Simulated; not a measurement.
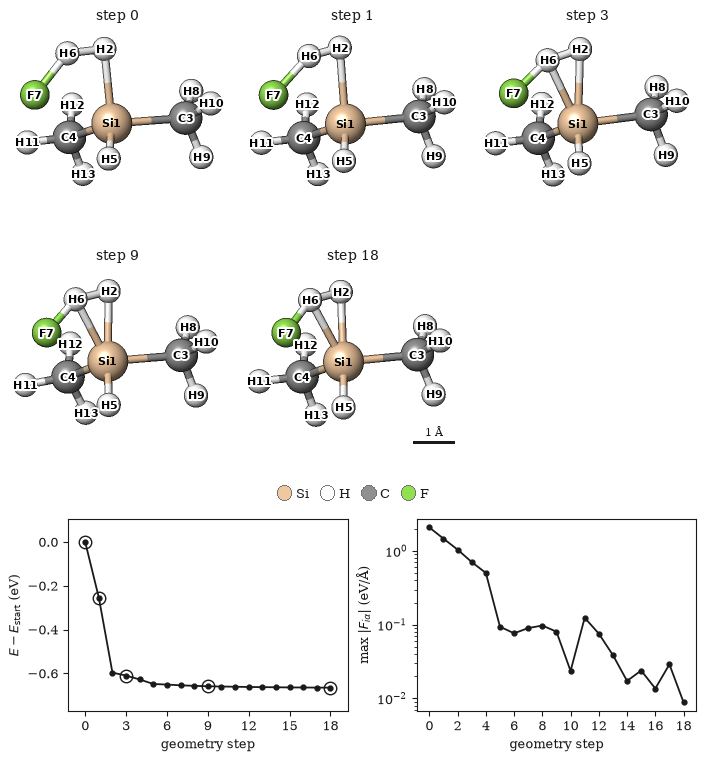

Frames of a saddle-point search of C2H9FSi, marked on the history of the run. Style: ball-and-stick. Shown from a free direction.

These are results of RKS PBE0-D4/def2-SVP, not measurements.

The input:
```yaml
crystal:
  periodic: [false, false, false]
  atoms:
    - {symbol: Si, position_ang: [0.081700, 0.218300, 0.458500]}
    - {symbol: H, position_ang: [1.811600, -0.436400, 0.070600]}
    - {symbol: C, position_ang: [-0.674200, -1.519200, 0.705400]}
    - {symbol: C, position_ang: [-0.563300, 0.941100, -1.164100]}
    - {symbol: H, position_ang: [-0.059500, 0.954200, 1.702300]}
    - {symbol: H, position_ang: [2.234400, 0.490500, 0.102900]}
    - {symbol: F, position_ang: [1.785800, 1.725400, 0.332100]}
    - {symbol: H, position_ang: [-0.569600, -2.145200, -0.176800]}
    - {symbol: H, position_ang: [-1.735900, -1.449600, 0.926900]}
    - {symbol: H, position_ang: [-0.208600, -2.045100, 1.534100]}
    - {symbol: H, position_ang: [-0.190800, 1.947100, -1.319300]}
    - {symbol: H, position_ang: [-0.262600, 0.337900, -2.016400]}
    - {symbol: H, position_ang: [-1.649000, 0.981000, -1.156300]}
basis:
  gaussian: {orbitals: def2-SVP}
hamiltonian: {xc: pbe0, dispersion: d4}
saddle:
  max_steps: 30
```

Run as
```bash
dft run in.yaml --threads 4 --pin off --events-out ev --progress --plain --max-ram 9574MiB
```

Describe the path.

Answer. The run was cut off at its time limit before the relaxation converged, so the last structure is only a point on the way. The input was poor on purpose: no mode guess. F7 moves most after the best rigid fit: 0.44 Å. Largest moves by element: F 0.44 Å, H 0.36 Å, C 0.16 Å, Si 0.09 Å. Among the contacts that change: Si1–H6 2.199 → 1.854 Å, Si1–F7 2.278 → 1.998 Å, H6–F7 1.334 → 1.153 Å, Si1–H2 1.890 → 1.734 Å. Among the angles between lasting bonds that change: C4–Si1–H5 120.6° → 112.2°, C3–Si1–H5 108.2° → 102.3°, C3–Si1–C4 108.9° → 112.5°. The energy falls by 0.665 eV in 18 geometry steps. The largest force component goes from 2.1 to 0.0089 eV/Å. From step 0 to 1: H6 moves most (0.20 Å), energy −0.253 eV. From step 1 to 3: H atoms move most (0.16 Å), energy −0.356 eV. From step 3 to 9: H and F atoms move most (0.17 Å), energy −0.049 eV. From step 9 to 18: H and F atoms move most (0.15 Å), energy −0.006 eV.

Timing: the run behind this (13 atoms in its input) was stopped at its time limit after 2.5 min of wall time on 4 threads of Arm Neoverse N1. The host was shared, and the program was a development build.
